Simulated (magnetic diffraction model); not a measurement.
# Magnetic Bragg lines of KNdTa₂O₇

A calculated neutron powder pattern of KNdTa₂O₇, orthorhombic, space group Amm2 (No. 38); a = 3.899 Å, b = 3.921 Å and c = 22.620 Å, at a wavelength of 2.41 Å. The crystal is hypothetical, and its magnetic structure is assumed: collinear order with propagation vector (0, 0, 1), moments of 1.8 μ_B on Nd along [1 0 1]; form factor of Nd³⁺. Intensities are relative to the strongest nuclear line (100).

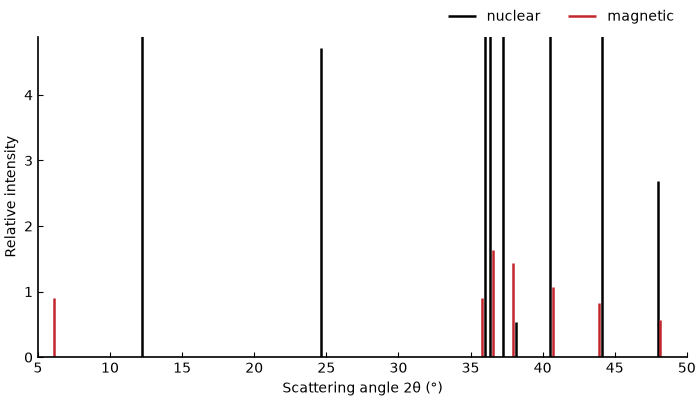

Order with this vector puts magnetic lines where the nuclei give none: the strongest in the plot, 1 0 1, is at 36.6°, followed by 0 1 2 at 38.0°. The scale is enlarged, so strong nuclear lines run off the top.
